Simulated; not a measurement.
## Magnetic starts on TiSe2 in the CdI2 structure

Several magnetic starts are tried on TiSe2 in the CdI2 structure.

Method: PBEsol with U = 3.3 eV on Ti d; plane waves, collinear spin, no spin–orbit coupling.

## Step 1: Set-up

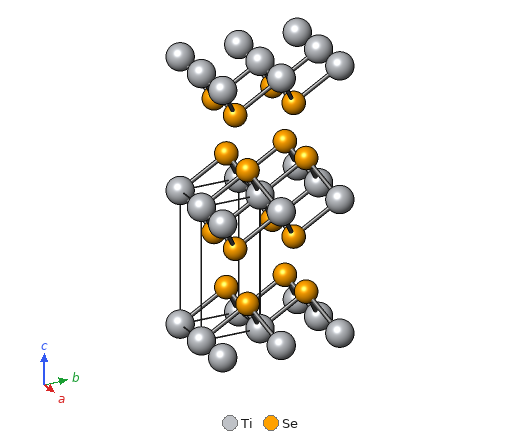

The starting structure, seen slightly off an axis (titanium light grey, selenium orange). 2×2×2 cells are drawn. Bonds to atoms that aren't drawn are left out. Some periodic images of atoms are drawn too.

Structure file:

```cif
data_structure
_symmetry_space_group_name_H-M 'P 1'
_symmetry_Int_Tables_number 1
_cell_length_a 3.5851
_cell_length_b 3.5851
_cell_length_c 5.9281
_cell_angle_alpha 90.000
_cell_angle_beta 90.000
_cell_angle_gamma 120.000
_cell_volume 65.98
loop_
_atom_site_label
_atom_site_type_symbol
_atom_site_fract_x
_atom_site_fract_y
_atom_site_fract_z
_atom_site_occupancy
Ti1 Ti 0.00000 0.00000 0.00000 1
Se2 Se 0.33333 0.66667 0.25745 1
Se3 Se 0.66667 0.33333 0.74255 1
```

This cell was built for the study (CdI2 prototype, lattice guessed from radii), not taken from an experiment; the compound need not form in this structure.

The cell was relaxed beforehand under PBE with U = 3.45 eV on Ti d, D3(BJ) dispersion, from parallel moments.

## Step 2: A first run with parallel moments

One run in the crystal's own cell, under PBEsol with U = 3.3 eV on Ti d, shows which elements keep a moment. Transition or f elements with 0.3 μB or more enter the spin model; moments induced on other atoms do not.

input.yaml reads:

```yaml
crystal:
  lattice:
    - [3.585065097, -2.8038e-05, 0.0]
    - [-1.792508267, 3.104771467, 0.0]
    - [0.0, 0.0, 5.928145653]
  atoms:
    - { symbol: Ti, position: [0.0, 0.0, 0.0], spin: 1.0 }
    - { symbol: Se, position: [0.333333333, 0.666666667, 0.257451531] }
    - { symbol: Se, position: [0.666666667, 0.333333333, 0.742548469] }
magnetization:
  spin_polarized: true
kpoints:
  mp_grid: { grid: [8, 8, 5] }
hamiltonian:
  xc: pbesol
  hubbard: { sites: [{ species: Ti, l: d, u_eff: 3.3 }] }
scf:
  occupations: { method: fermi_dirac, width: 0.05 }
output:
  eigenvalues: true
```

Run with:

```
> dft run input.yaml --threads 1 --pin off --max-ram 3072MiB --backend cpu --events-out ev --progress --plain --runs-dir out
```

Numbers of over 12 decimals in the logs are rounded to 6 here.

Log:

```text
Ti: projections on atomic orbitals take those of the free atom [Ne] 3s2 3p6 3d2 4s2, of charge +0.00 (hamiltonian.pseudopotentials.projection_atoms); the dataset's partial waves leave at most 4.1e-7 of an orbital's norm unspanned inside its sphere
Se: projections on atomic orbitals take those of the free atom [Ar] 3d10 4s2 4p4, of charge +0.00 (hamiltonian.pseudopotentials.projection_atoms); the dataset's partial waves leave at most 2.3e-6 of an orbital's norm unspanned inside its sphere
Engine: dft, aarch64-unknown-linux-gnu
Pseudopotentials: kind: paw
Pseudopotential: Ti, paw, valence charge 12, recommended cutoff 420 eV (normal), Ti.paw
Pseudopotential: Se, paw, valence charge 16, recommended cutoff 420 eV (normal), Se.paw
Functional definition: PBEsol
  exchange = pbesol_x
  correlation = pbesol_c
Crystal: 3 atoms, lattice volume = 65.985 Å³
Basis set: ecut = 420 eV, 1285 PW (Γ)
Bands: 27, of which v1, the nominal top of the filled ones, is band 22 counted from 1 (21 counted from 0)
Symmetry: 12 space group operations
Space group: P-3m1 (ITA 164), of the structure as read, at distance tolerance 4.0e-5 Å
Magnetic group: BNS 164.85 (UNI 1315), of the structure as read, at distance tolerance 4.0e-5 Å
k-points: 40 of 320
Non-local potential: Ti, projectors of the file, l = 0: 3, l = 1: 2, l = 2: 3, l = 3: 1
Non-local potential: Se, projectors of the file, l = 0: 2, l = 1: 2, l = 2: 3, l = 3: 1
PAW form: soft (Blöchl's): semilocal exchange-correlation on the pseudo side does not see the compensation charge
PAW frozen core: Ti, regenerated for the run's functional, and the local potential with it (the file was generated under x = pbe(κ = 0.804, μ = 0.219515), c = pbe(β = 0.066725))
PAW frozen core: Se, regenerated for the run's functional, and the local potential with it (the file was generated under x = pbe(κ = 0.804, μ = 0.219515), c = pbe(β = 0.066725))
PAW one-centre angular grid: Ti, 590 points (default); XC on 64 Gauss nodes
PAW one-centre angular grid: Se, 590 points (default); XC on 64 Gauss nodes
Initial density: superposition of atomic densities (chi_scale 0.1, normalization cell, long waves kept (reshape's long-wave potential 0.04 eV rms))
Starting moments: Σ|m| = 1 μB on 1 of 3 sites
Initial wavefunctions: pseudopotential atomic-orbital guess
Functional: x = pbesol(κ = 0.804, μ = 0.123457), c = pbesol(β = 0.046)
SCF iter   1: F=—  HF=-13323.095501 eV  |F-HF|=—  |Δ(HF+E_count)|=         —  Δρ=3.09e-2 (↑2.40e-2 ↓3.09e-2)  dr2=4.66e0  dr2_m=1.32e-1  M=0.370 μB ∫|m|=1.001 μB  β_m=0.30  ethr=3.10e-3  ⟨swp⟩=5.8  Hψ=8187  notcnv=0
[...]
iter 20 did not close the SCF: its close was put off for a magnetic moment that had not settled (scf_convergence_deferred on its scf_iter line)
SCF iter  20: F=-13322.659521 eV  HF=-13322.659521 eV  |F-HF|=3.42e-10  |Δ(HF+E_count)|=   6.20e-9  Δρ=5.75e-7 (↑5.75e-7 ↓4.92e-7)  dr2=5.73e-10  dr2_m=8.78e-11  M=0.000 μB ∫|m|=0.000 μB  β_m=0.99  ethr=6.48e-11  ⟨swp⟩=1.0  Hψ=5026  notcnv=0
SCF iter  21: F=-13322.659521 eV  HF=-13322.659521 eV  |F-HF|=5.46e-12  |Δ(HF+E_count)|=   1.14e-9  Δρ=2.09e-7 (↑2.09e-7 ↓1.77e-7)  dr2=1.26e-10  dr2_m=8.45e-12  M=0.000 μB ∫|m|=0.000 μB  ethr=1.30e-12  ⟨swp⟩=1.1  Hψ=5858  notcnv=0
SCF 1 converged in 21 iterations: F = -13322.659521 eV  dr2 = 1.26e-10
[...]
WARN: the starting moments were not kept: the SCF closed with an absolute magnetisation of 1.4e-5 μB, where they sum to 1 μB in size (1 site). That is at most 0.1 of that sum. Measured as dr2_m measures the in/out step, that magnetisation stands 4.3e-11 eV from none, at or under the dr2_threshold of 1.0e-7 eV: it is no larger than a step whose dr2_m would equal this threshold. The system may hold no moment; this SCF  [...]
SCF converged after 21 iterations
Magnetization: 0.0000 μB (22.0000 up, 22.0000 down)
Absolute magnetization: 0.0000 μB (∫|ρ↑−ρ↓|, with the PAW one-centre terms)
Spin contamination: 0.0000 ħ² per cell (⟨S²⟩ above its minimum at these occupations)
Per-site moments (μB) at R_I (Å): [(6.27076865261304e-6, 1.060819), (-1.4493514803037028e-6, 1.060819), (-1.449351480458551e-6, 1.060819)]
Free energy (F): -13322.659521 eV
Harris-Foulkes:  -13322.659521 eV  (|F-HF|=5.46e-12)
Internal energy: -13322.654334 eV  (E = F + TS)
E sigma→0 (E₀):  -13322.656928 eV
Entropy (-TS):   -0.005186 eV (-1.729 meV/atom)
Fermi energy:    9.774685 eV
--- Per-component energies (eV) ---
  E_band       = -934.624152
  E_kinetic    = 507.687314
  E_local      = -5773.245923  (includes V_loc(G=0)·N_el)
  E_nonlocal   = -1179.023436
  E_hartree    = 2779.081236
  E_xc         = -304.180389
  E_vxc        = -318.717052  (∫ρ·V_xc dr)
  E_hubbard    = 2.856344  (on-site DFT+U / exact-exchange correction)
  E_vhub       = 1.483802  (the Hubbard potential's part of the band-sum identity)
  E_paw        = -4755.819795  (= ΣΔE_a)
  E_vpaw       = 269.029679  (= ΣTr[D̂ρ^β])
  E_aug_tail   = -0.001094  (compensation charges beyond the density's cutoff)
  E_ewald      = -4602.164877
  E_core_change = 2.156285  (= ΣΔE_core)
  E_smearing   = -0.005186  (= −TS)
  E_closure    = -0.000000  (closes the sum)
  Σ components = -13322.659521   (vs F -13322.659521, Δ=0.00e0)
--- Band table (eV; the first three rows and the last of 80) ---
  k-point 0 ↑: bands = [... 18 lower, 7.0051, 9.7988, 9.8248, 9.8248, 10.2273, 10.2273, 10.5715, 12.4860, ... 1 higher]
  k-point 1 ↑: bands = [... 18 lower, 7.0245, 8.8346, 9.7342, 9.7342, 10.2282, 10.2282, 10.8575, 12.6057, ... 1 higher]
  k-point 2 ↑: bands = [... 18 lower, 7.0573, 7.3553, 9.6007, 9.6007, 10.2242, 10.2242, 10.9901, 12.7962, ... 1 higher]
  k-point 39 ↓: bands = [... 18 lower, 6.0326, 6.5038, 7.2559, 7.5117, 10.6986, 11.0936, 11.1380, 12.1095, ... 1 higher]
Occupation matrices written to <dir>
```

It took 27 s on 1 thread of Arm Neoverse N1, shared host; peak memory 0.43 GiB.

No atom keeps a moment above 0.05 μB.

The run ends non-magnetic; no element reaches 0.3 μB.

## Step 3: Parallel start

The parallel start is run again with a narrower occupation width, which is kinder to small moments.

input.yaml, as its differences from that of step 2:

```diff
@@ -17,3 +17,3 @@
 scf:
-  occupations: { method: fermi_dirac, width: 0.05 }
+  occupations: { method: fermi_dirac, width: 0.04 }
 output:
```

Log:

```text
[...]
Crystal: 3 atoms, lattice volume = 65.985 Å³
Basis set: ecut = 420 eV, 1285 PW (Γ)
Bands: 27, of which v1, the nominal top of the filled ones, is band 22 counted from 1 (21 counted from 0)
[... 1 set-up line left out ...]
[...]
k-points: 40 of 320
[...]
Starting moments: Σ|m| = 1 μB on 1 of 3 sites
[...]
SCF iter   1: F=—  HF=-13323.092415 eV  |F-HF|=—  |Δ(HF+E_count)|=         —  Δρ=3.09e-2 (↑2.40e-2 ↓3.09e-2)  dr2=4.64e0  dr2_m=1.33e-1  M=0.364 μB ∫|m|=1.000 μB  β_m=0.30  ethr=3.10e-3  ⟨swp⟩=5.9  Hψ=8234  notcnv=0
[...]
SCF iter  21: F=-13322.658585 eV  HF=-13322.658585 eV  |F-HF|=2.36e-11  |Δ(HF+E_count)|=  6.89e-10  Δρ=1.27e-7 (↑1.27e-7 ↓1.03e-7)  dr2=3.43e-11  dr2_m=3.43e-12  M=0.000 μB ∫|m|=0.000 μB  ethr=7.52e-12  ⟨swp⟩=1.0  Hψ=4948  notcnv=0
SCF 1 converged in 21 iterations: F = -13322.658585 eV  dr2 = 3.43e-11
[...]
SCF converged after 21 iterations
Magnetization: 0.0000 μB (22.0000 up, 22.0000 down)
Absolute magnetization: 0.0000 μB (∫|ρ↑−ρ↓|, with the PAW one-centre terms)
[...]
Per-site moments (μB) at R_I (Å): [(5.342238245818754e-6, 1.060819), (-1.3298250577426782e-6, 1.060819), (-1.3298250576687318e-6, 1.060819)]
Free energy (F): -13322.658585 eV
[...]
Internal energy: -13322.655246 eV  (E = F + TS)
E sigma→0 (E₀):  -13322.656915 eV
Entropy (-TS):   -0.003339 eV (-1.113 meV/atom)
Fermi energy:    9.783222 eV
[...]
--- Band table (eV; the first three rows and the last of 80) ---
  k-point 0 ↑: bands = [... 18 lower, 7.0037, 9.7997, 9.8256, 9.8256, 10.2260, 10.2260, 10.5704, 12.4847, ... 1 higher]
  k-point 1 ↑: bands = [... 18 lower, 7.0231, 8.8353, 9.7350, 9.7350, 10.2270, 10.2270, 10.8565, 12.6044, ... 1 higher]
  k-point 2 ↑: bands = [... 18 lower, 7.0558, 7.3560, 9.6015, 9.6015, 10.2229, 10.2229, 10.9890, 12.7948, ... 1 higher]
  k-point 39 ↓: bands = [... 18 lower, 6.0329, 6.5040, 7.2553, 7.5113, 10.6975, 11.0921, 11.1365, 12.1076, ... 1 higher]
Occupation matrices written to <dir>
```

It took 27 s on 1 thread; peak memory 0.43 GiB.

No atom keeps a moment above 0.05 μB.

The run ends non-magnetic.

## Step 4: Compensated q=(0,0,1/2) +− start

Some crystals lose a parallel moment but keep an opposed one, so this pattern is tried.

input.yaml, the sections that differ from step 3:

```yaml
crystal:
  lattice:
    - [3.585065097, -2.8038e-05, 0.0]
    - [-1.792508267, 3.104771467, 0.0]
    - [0.0, 0.0, 11.856291306]
  atoms:
    - { symbol: Ti, position: [0.0, 0.0, 0.0], spin: 1.0 }
    - { symbol: Ti, position: [0.0, 0.0, 0.5], spin: -1.0 }
    - { symbol: Se, position: [0.333333333, 0.666666667, 0.1287257655] }
    - { symbol: Se, position: [0.333333333, 0.666666667, 0.6287257655] }
    - { symbol: Se, position: [0.666666667, 0.333333333, 0.3712742345] }
    - { symbol: Se, position: [0.666666667, 0.333333333, 0.8712742345] }
kpoints:
  mp_grid: { grid: [8, 8, 3] }
output:
  eigenvalues: true
  write_density: true
  write_potential: true
  elf: true
  volumetric_format: npy
# magnetization, hamiltonian, scf: as in step 3
```

Log:

```text
[...]
Crystal: 6 atoms, lattice volume = 131.970 Å³
Basis set: ecut = 420 eV, 2553 PW (Γ)
Bands: 54, of which v1, the nominal top of the filled ones, is band 44 counted from 1 (43 counted from 0)
[... 1 set-up line left out ...]
[...]
k-points: 25 of 192
[...]
Starting moments: Σ|m| = 2 μB on 2 of 6 sites
[...]
k-point 1 ↑: bands = [... 40 lower, 9.6371, 9.6371, 9.7592, 9.7592, 10.2247, 10.2247, 10.2273, 10.2273, ... 6 higher]
  k-point 2 ↑: bands = [... 40 lower, 8.4628, 9.0616, 9.1690, 9.6250, 10.3211, 10.3213, 10.7305, 10.7732, ... 6 higher]
  k-point 24 ↓: bands = [... 40 lower, 7.0246, 7.1953, 7.2553, 7.4506, 10.7183, 10.8017, 11.0900, 11.0905, ... 6 higher]
Occupation matrices written to <dir>
[key lines of the parts left out:]
SCF converged after 20 iterations
Magnetization: 0.0000 μB (44.0000 up, 44.0000 down)
Free energy (F): -26645.317504 eV
Fermi energy:    9.782590 eV
```

Elapsed: 88 s, on 1 thread; peak memory 0.7 GiB.

No atom keeps a moment above 0.05 μB.

The run ends non-magnetic.

## Step 5: Compensated q=(0,1/2,1/2) +− start

Some crystals lose a parallel moment but keep an opposed one, so this pattern is tried.

This run holds the same structure in another cell (b 3.585 → 7.170 Å, c 11.856 → 6.928 Å, α 90.0 → 58.8°, β 90.0 → 105.0°).

input.yaml, the sections that differ from step 4:

```yaml
crystal:
  lattice:
    - [3.585065097, -2.8038e-05, 0.0]
    - [-3.585016534, 6.209542934, 0.0]
    - [-1.792508267, 3.104771467, 5.928145653]
  atoms:
    - { symbol: Ti, position: [0.0, 0.0, 0.0], spin: 1.0 }
    - { symbol: Ti, position: [0.0, 0.5, 0.0], spin: -1.0 }
    - { symbol: Se, position: [0.333333333, 0.204607568, 0.257451531] }
    - { symbol: Se, position: [0.333333333, 0.704607568, 0.257451531] }
    - { symbol: Se, position: [0.666666667, 0.795392432, 0.742548469] }
    - { symbol: Se, position: [0.666666667, 0.295392432, 0.742548469] }
kpoints:
  mp_grid: { grid: [10, 5, 10] }
output:
  eigenvalues: true
# magnetization, hamiltonian, scf: as in step 4
```

Log:

```text
[...]
Crystal: 6 atoms, lattice volume = 131.970 Å³
Basis set: ecut = 420 eV, 2581 PW (Γ)
Bands: 54, of which v1, the nominal top of the filled ones, is band 44 counted from 1 (43 counted from 0)
Symmetry: 4 space group operations
[...]
k-points: 141 of 500
[...]
Starting moments: Σ|m| = 2 μB on 2 of 6 sites
[...]
k-point 0 ↑: bands = [... 40 lower, 8.3616, 9.7847, 9.7993, 9.8249, 9.8249, 10.2259, 10.2259, 10.5733, ... 6 higher]
  k-point 1 ↑: bands = [... 40 lower, 8.3229, 9.4819, 9.7990, 9.7991, 9.8114, 10.2265, 10.2266, 10.7038, ... 6 higher]
  k-point 2 ↑: bands = [... 40 lower, 8.2203, 8.8353, 9.7343, 9.7343, 9.8624, 10.2268, 10.2268, 10.8591, ... 6 higher]
  k-point 140 ↓: bands = [... 40 lower, 7.0185, 7.1961, 7.5092, 7.8373, 10.5777, 10.7133, 10.8970, 11.1240, ... 6 higher]
Occupation matrices written to <dir>
[key lines of the parts left out:]
SCF converged after 21 iterations
Magnetization: 0.0000 μB (44.0000 up, 44.0000 down)
Free energy (F): -26645.326685 eV
Fermi energy:    9.776948 eV
```

Elapsed: 8.3 min, on 1 thread; peak memory 2.2 GiB.

No atom keeps a moment above 0.05 μB.

The run ends non-magnetic.

## Step 6: Summary of results

```
start “parallel +”                   : non-magnetic
start “compensated q=(0,0,1/2) +−”   : non-magnetic
start “compensated q=(0,1/2,1/2) +−” : non-magnetic
```

TiSe2 in the CdI2 structure keeps no moment at this level from any start that finished. The cell was built from a prototype and relaxed; a distortion that needs a larger cell, or another structure that the compound may prefer, is not captured.

[Logs and program files are shortened in this print: banners, set-up blocks, solver, clock and traceback lines can be left out without a mark of their own.]

[Logs are printed without paths, hosts, clocks, repeated set-up lines and the standing remarks that a program may print on its own settings, such as how far it seeks lower states.]

[Hosts, paths, dates, database ids (printed as entryN), source tags and the programs' standing remarks are cut or masked in the printed files.]

[Where a cell is said to come from a database of computed structures, the database is the Materials Project.]
